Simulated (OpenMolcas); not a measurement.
# CHF2S (SMILES F[C](F)S) at UHF/ANO-S-VDZ (RICD fitting)

Wanted: a structure relaxation of CHF2S. 

Program for the calculation: OpenMolcas 26.06.

6 further runs of the same task are left out: 1 that didn't finish, 5 set aside as unsound or not needed.

## (1) The molecule

CHF2S: 5 atoms, total charge 0, spin state doublet. As SMILES, `F[C](F)S`. All atoms were displaced at random from a relaxed shape. The run starts from this shape.

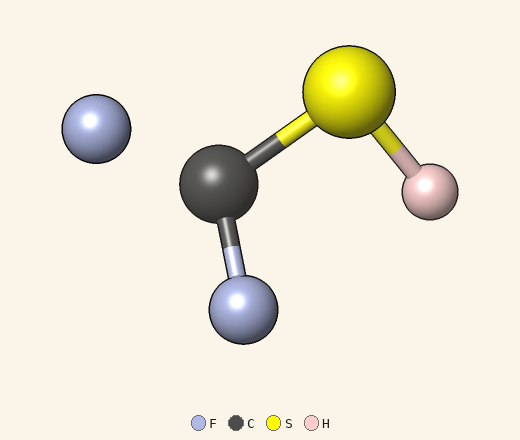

The structure, seen from a chosen angle (fluorine light blue, carbon dark grey, sulfur yellow, hydrogen pink).

## (2) A structure relaxation at UHF/ANO-S-VDZ (RICD fitting)

File test.inp:

```
&GATEWAY
 XBAS
 F.ANO-S-VDZ
 C.ANO-S-VDZ
 S.ANO-S-VDZ
 H.ANO-S-VDZ
 End of Basis
 ZMAT
 F1
 C2 1 1.41483
 F3 2 1.516542 1 113.81039
 S4 2 1.69513 1 110.19051 3 130.56158
 H5 4 1.441211 2 90.77941 1 42.63838
 End of ZMAT
 RICD
 aCD
>>> EXPORT MOLCAS_MAXITER=40
>>> Do While

&SEWARD

&SCF
 UHF
 Spin = 2
 PrOrbitals = 0

&SLAPAF
>>> EndDo
```

Run with:

```sh
$ export MOLCAS_MEM=1860
$ pymolcas test.inp > test.log
```

What it wrote:

```text
--- Start Module: gateway ---

                                              &GATEWAY

                       available to each process: 1.9 GB of memory, 1 thread

++    Symmetry information:
      ---------------------

                    Character Table for C1

                             E
                    a        1  x, y, xy, Rz, z, xz, Ry, yz, Rx, I
--

++    Basis set information:
      ----------------------

      Basis set label: F.ANO-S...3S2P.

      Electronic valence basis set:
      ------------------
      Associated Effective Charge   9.000000 au
      Associated Actual Charge      9.000000 au
      Nuclear Model: Point charge

      Shell  nPrim  nBasis  Cartesian Spherical Contaminant
         s      10       3        X
         p       6       2        X

      Basis set label: C.ANO-S...3S2P.

      Electronic valence basis set:
      ------------------
      Associated Effective Charge   6.000000 au
      Associated Actual Charge      6.000000 au
      Nuclear Model: Point charge

      Shell  nPrim  nBasis  Cartesian Spherical Contaminant
         s      10       3        X
         p       6       2        X

      Basis set label: F.ANO-S...3S2P.

      Electronic valence basis set:
      ------------------
      Associated Effective Charge   9.000000 au
      Associated Actual Charge      9.000000 au
      Nuclear Model: Point charge

      Shell  nPrim  nBasis  Cartesian Spherical Contaminant
         s      10       3        X
         p       6       2        X

      Basis set label: S.ANO-S...4S3P.

      Electronic valence basis set:
      ------------------
      Associated Effective Charge  16.000000 au
      Associated Actual Charge     16.000000 au
      Nuclear Model: Point charge

      Shell  nPrim  nBasis  Cartesian Spherical Contaminant
         s      13       4        X
         p      10       3        X

      Basis set label: H.ANO-S...2S.

      Electronic valence basis set:
      ------------------
      Associated Effective Charge   1.000000 au
      Associated Actual Charge      1.000000 au
      Nuclear Model: Point charge

      Shell  nPrim  nBasis  Cartesian Spherical Contaminant
         s       7       2        X
--

++    Molecular structure info:
      -------------------------

                    ************************************************
                    **** Cartesian Coordinates / bohr, angstrom ****
                    ************************************************

     Center  Label                x              y              z                     x              y              z
        1      F1               0.000000       0.000000       0.000000              0.000000       0.000000       0.000000
        2      C2               0.000000       0.000000       2.673641              0.000000       0.000000       1.414830
        3      F3               2.621927       0.000000       3.830617              1.387464       0.000000       2.027075
        4      S4              -1.955013       2.284051       3.779248             -1.034548       1.208668       1.999892
        5      H5              -3.828627       1.636252       1.911804             -2.026022       0.865867       1.011683

                    ***************************************
                    *    InterNuclear Distances / bohr    *
                    ***************************************

               1 F1            2 C2            3 F3            4 S4            5 H5
    1 F1       0.000000
    2 C2       2.673641        0.000000
    3 F3       4.641995        2.865849        0.000000
    4 S4       4.829253        3.203331        5.115458        0.000000
    5 H5       4.581561        4.232742        6.925952        2.723494        0.000000

                    *******************************************
                    *    InterNuclear Distances / angstrom    *
                    *******************************************

               1 F1            2 C2            3 F3            4 S4            5 H5
    1 F1       0.000000
    2 C2       1.414830        0.000000
    3 F3       2.456438        1.516542        0.000000
    4 S4       2.555530        1.695130        2.706984        0.000000
    5 H5       2.424458        2.239870        3.665056        1.441211        0.000000

                    **************************************
                    *    Valence Bond Angles / degree    *
                    **************************************
                          Atom centers                 Phi
                      1 F1       2 C2       3 F3       113.81
--

            Nuclear Potential Energy            154.98238798 au

--- Stop Module: gateway /rc=_RC_ALL_IS_WELL_ ---

>>> EXPORT MOLCAS_MAXITER = 40

--- Start Module: seward ---

                                              &SEWARD

                       available to each process: 1.9 GB of memory, 1 thread

               SEWARD will generate:
                  Multipole Moment integrals up to order  2
                  Kinetic Energy integrals
                  Nuclear Attraction integrals (point charge)
                  One-Electron Hamiltonian integrals
                  Velocity integrals
                  Orbital angular momentum around ( -0.1995   0.9000   2.7431 )
                  Velocity quadrupole around ( -0.1995   0.9000   2.7431 )
                  RI decomposed two-electron repulsion integrals stored Cholesky style
                   - aCD auxiliary basis
                   - CD Threshold:   1.00E-04

[... 32 lines left out ...]
      Nuclear repulsion energy =  154.98238798
[... 45 lines left out ...]
++ Convergence information
                               UHF SCF        iterations: Energy and convergence statistics
[... 21 lines left out ...]
       Convergence after  17 Iterations
[... 3 lines left out ...]
 *                                             SCF/KS-DFT Program, Final results                                             *
 *                                                       Final Results                                                       *
[... 83 lines left out ...]
      Title: Natural orbitals
[... 44 lines left out ...]
      Dipole Moment (debye):
[... 85 lines left out ...]
 Convergence test a la Schlegel.
 Convergence criterion on gradient/para.<=: 3.0E-04
 Convergence criterion on step/parameter<=: 3.0E-04
 Convergence criterion on energy change <=: 0.0E+00
[... 17 lines left out ...]
  force constant weighted redundant internal coordinates.
[... 16 lines left out ...]
Iter      Energy       Change     Norm      Max    Element    Max     Element     Final Energy Update Update   Index
[... 4 lines left out ...]
       +  Value      Threshold Converged? +  Value      Threshold Converged? +
[... 6 lines left out ...]
 Convergence not reached yet!
[... 89 lines left out ...]
Iter      Energy       Change     Norm      Max    Element    Max     Element     Final Energy Update Update   Index
[... 5 lines left out ...]
       +  Value      Threshold Converged? +  Value      Threshold Converged? +
[... 6 lines left out ...]
 Convergence not reached yet!
[... 62 lines left out ...]
Iter      Energy       Change     Norm      Max    Element    Max     Element     Final Energy Update Update   Index
[... 6 lines left out ...]
       +  Value      Threshold Converged? +  Value      Threshold Converged? +
[... 6 lines left out ...]
 Convergence not reached yet!
[... 62 lines left out ...]
Iter      Energy       Change     Norm      Max    Element    Max     Element     Final Energy Update Update   Index
[... 7 lines left out ...]
       +  Value      Threshold Converged? +  Value      Threshold Converged? +
[... 6 lines left out ...]
 Convergence not reached yet!
[... 62 lines left out ...]
Iter      Energy       Change     Norm      Max    Element    Max     Element     Final Energy Update Update   Index
[... 8 lines left out ...]
       +  Value      Threshold Converged? +  Value      Threshold Converged? +
[... 6 lines left out ...]
 Convergence not reached yet!
[... 62 lines left out ...]
Iter      Energy       Change     Norm      Max    Element    Max     Element     Final Energy Update Update   Index
[... 9 lines left out ...]
       +  Value      Threshold Converged? +  Value      Threshold Converged? +
[... 6 lines left out ...]
 Convergence not reached yet!
[... 62 lines left out ...]
Iter      Energy       Change     Norm      Max    Element    Max     Element     Final Energy Update Update   Index
[... 10 lines left out ...]
       +  Value      Threshold Converged? +  Value      Threshold Converged? +
[... 6 lines left out ...]
 Convergence not reached yet!
[... 62 lines left out ...]
Iter      Energy       Change     Norm      Max    Element    Max     Element     Final Energy Update Update   Index
[... 8 lines left out ...]
       +  Value      Threshold Converged? +  Value      Threshold Converged? +
[... 6 lines left out ...]
 Geometry is converged in   8 iterations to a Minimum Structure
[... 7 lines left out ...]
  Geometrical information of the final structure
[... 2 lines left out ...]
  NOTE: on convergence the final predicted structure will be printed here.
[... 3 lines left out ...]
 * Nuclear coordinates of the final structure / bohr     *
[... 9 lines left out ...]
 * Nuclear coordinates of the final structure / angstrom *
[... 91 lines left out ...]
      Nuclear repulsion energy =  155.29624090
[... 44 lines left out ...]
++ Convergence information
                               UHF SCF        iterations: Energy and convergence statistics
[... 9 lines left out ...]
       Convergence after   5 Iterations
--

 *****************************************************************************************************************************
 *                                             SCF/KS-DFT Program, Final results                                             *
 *                                                       Final Results                                                       *
 *****************************************************************************************************************************

::    Total SCF energy                               -634.7173023912
      One-electron energy                           -1187.4512051797
      Two-electron energy                             397.4376618913
      Nuclear repulsion energy                        155.2962408972
      Kinetic energy (interpolated)                   635.2914838622
      Virial theorem                                    0.9990961921
      Total spin, S(S+1)                                0.7605938704
      Total spin, S                                     0.5052829803
      Max non-diagonal density matrix element           0.0000025139
      Max non-diagonal Fock matrix element              0.0000000622

      No orbitals printed

++    Static properties:
      ------------------

      LoProp Charges per center

                   F1       C2       F3       S4       H5
      Nuclear      9.0000   6.0000   9.0000  16.0000   1.0000
      Electronic  -9.2998  -5.5638  -9.2865 -15.9633  -0.8866

      Total       -0.2998   0.4362  -0.2865   0.0367   0.1134
--

      No orbitals printed

++    Molecular charges:
      ------------------

      Mulliken charges per centre
      ---------------------------

                            F1                      C2                      F3                      S4                      H5
                     alpha        beta       alpha        beta       alpha        beta       alpha        beta       alpha        beta
      Total        4.6617      4.6709      3.2682      2.2804      4.6500      4.6678      7.9642      7.9246      0.4560      0.4563
      Total              9.3326                  5.5486                  9.3178                 15.8889                  0.9122

      Charge           -0.3326                  0.4514                 -0.3178                  0.1111                  0.0878

      Total electronic charge=   41.000000

      Total            charge=   -0.000000
--

++    Static properties:
      ------------------

      LoProp Charges per center

                   F1       C2       F3       S4       H5
      Nuclear      9.0000   6.0000   9.0000  16.0000   1.0000
      Electronic  -9.2998  -5.5638  -9.2865 -15.9633  -0.8866

      Total       -0.2998   0.4362  -0.2865   0.0367   0.1134
--

++    Natural Bond Order analysis
      ---------------------------
      Based on LoProp computed density
      -------------------------------------------------------------------------------------
      Atom A       Atom B       Bond Order
      -------------------------------------------------------------------------------------
      NBO located      1.000 non-bonded electrons on atom F1
      NBO located      0.966 non-bonded electrons on atom F1
      NBO located      0.987 non-bonded electrons on atom F1
      NBO located      0.997 non-bonded electrons on atom C2
      NBO located      0.902 non-bonded electrons on atom C2
      NBO located      1.000 non-bonded electrons on atom F3
      NBO located      1.015 non-bonded electrons on atom F3
      NBO located      0.966 non-bonded electrons on atom F3
      NBO located      0.998 non-bonded electrons on atom S4
      NBO located      0.999 non-bonded electrons on atom S4
      NBO located      1.000 non-bonded electrons on atom S4
      NBO located      1.000 non-bonded electrons on atom S4
      NBO located      1.000 non-bonded electrons on atom S4
      The remaining    8.069 electrons are to be considered as diffuse
--

++    Molecular orbitals:
      -------------------

      Title: Natural orbitals

      Molecular orbitals for symmetry species 1: a

          Orbital            1         2         3         4         5         6         7         8         9        10
          Energy          -92.0240  -26.3424  -26.3333  -11.2585   -9.0469   -6.7524   -6.7228   -6.7244   -0.8335   -0.8474
          Occ. No.          2.0000    2.0000    2.0000    2.0000    2.0000    2.0000    2.0000    2.0000    2.0000    2.0000

[... 41 lines of this table left out ...]
       42 H5     2s        -0.0000   -0.0003   -0.0002    0.0015    0.0002   -0.0004   -0.0005    0.0004   -0.0320   -0.0011

          Orbital           11        12        13        14        15        16        17        18        19        20
          Energy           -1.4166   -1.3587   -0.9674   -0.9934   -0.6901   -0.7879   -0.7432   -0.7950   -0.8665   -0.5331
          Occ. No.          2.0000    2.0000    2.0000    2.0000    1.9999    1.9999    1.9993    1.9991    1.9990    1.9975

[... 41 lines of this table left out ...]
       42 H5     2s         0.0099   -0.0210    0.0124   -0.0279   -0.0182    0.0079    0.0049   -0.0038    0.0197   -0.0084

          Orbital           21        22        23        24        25        26        27        28        29        30
          Energy           -0.1965    0.2420    0.3727    0.3997    0.4135    0.8672    0.7094    0.4929    0.7922    0.9567
          Occ. No.          1.0000    0.0025    0.0010    0.0009    0.0007    0.0001    0.0001    0.0000    0.0000    0.0000

[... 41 lines of this table left out ...]
       42 H5     2s         0.0032    0.0646    0.0697   -0.0146   -0.0165    0.0436    0.2450    0.0438    0.2672    0.0785

          Orbital           31        32        33        34        35        36        37        38        39        40
          Energy            1.1442    0.9465    0.6528    0.8078    0.6062    0.6129    1.3963    1.4921    0.5906    0.8237
          Occ. No.          0.0000    0.0000    0.0000    0.0000    0.0000    0.0000    0.0000    0.0000    0.0000    0.0000

[... 41 lines of this table left out ...]
       42 H5     2s        -0.0068    0.1386    0.0985   -0.6054   -0.2647   -0.6690    0.2887    0.0161    0.2721   -0.3654

          Orbital           41        42
          Energy            0.7301    1.1494
          Occ. No.          0.0000    0.0000

[... 41 lines of this table left out ...]
       42 H5     2s         1.5069   -0.1062
--

++    Molecular properties:
      ---------------------

      Charge (e):
                      =   -0.0000
      Dipole Moment (debye):
      Origin of the operator (angstrom)=   -0.0930    0.4772    1.4157
                   X= -2.7999E+00               Y=  7.0614E-02               Z=  5.6811E-02           Total=  2.8013E+00
      Quadrupole Moment (debye*angstrom):
      Origin of the operator (angstrom)=   -0.0930    0.4772    1.4157
                  XX= -2.8498E+01              XY=  2.3357E-01              XZ=  9.5218E-01              YY= -3.0870E+01
                  YZ= -8.4595E-01              ZZ= -3.4687E+01
      In traceless form (debye*angstrom)
                  XX=  4.2803E+00              XY=  3.5035E-01              XZ=  1.4283E+00              YY=  7.2327E-01
                  YZ= -1.2689E+00              ZZ= -5.0036E+00
--

--- Stop Module: last_energy /rc=_RC_ALL_IS_WELL_ ---
--- Module last_energy spent 1 second ---

>>> END DO

.##################.
.# Happy landing! #.
.##################.

    Timing: Wall=19.75 User=16.84 System=2.35
```

Wall time 20 s (1 thread of Arm Neoverse V2, shared host); peak memory 0.24 GiB.

Step by step:

```
step  energy from the first frame kept (eV)  largest force (eV/Å)
   0                                 0.0000                5.2245
   1                                -0.5218                3.3960
   2                                -0.7086                0.9847
   3                                -0.7295                0.5899
   4                                -0.7399                0.1744
   5                                -0.7412                0.0951
   6                                -0.7416                0.0205
   7                                -0.7416                0.0087
```

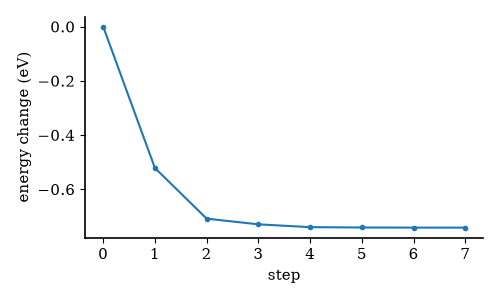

Energy along the run.

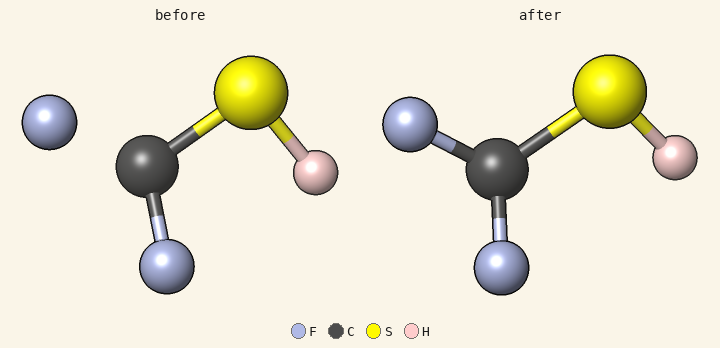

Before and after, at one scale.

After the run. Bond lengths: F1–C2 1.381 Å, C2–F3 1.372 Å, C2–S4 1.822 Å, S4–H5 1.363 Å. Angles: F1–C2–F3 109.1°, F1–C2–S4 116.9°, F3–C2–S4 113.4°, C2–S4–H5 95.7°.

## (3) Outcome

At UHF/ANO-S-VDZ (RICD fitting):

| quantity | value |
| --- | --- |
| total energy at the end | -634.71730 Eh |
| dipole moment | 2.80 D |
| HOMO energy (highest over α and β) | -11.25 eV |
| LUMO energy (lowest over α and β) | 1.49 eV |
| ⟨S²⟩ | 0.761 |

At the final geometry: Bond lengths: F1–C2 1.381 Å, C2–F3 1.372 Å, C2–S4 1.822 Å, S4–H5 1.363 Å. Angles: F1–C2–F3 109.1°, F1–C2–S4 116.9°, F3–C2–S4 113.4°, C2–S4–H5 95.7°. The optimisation took 7 steps and changed the energy by -0.742 eV.
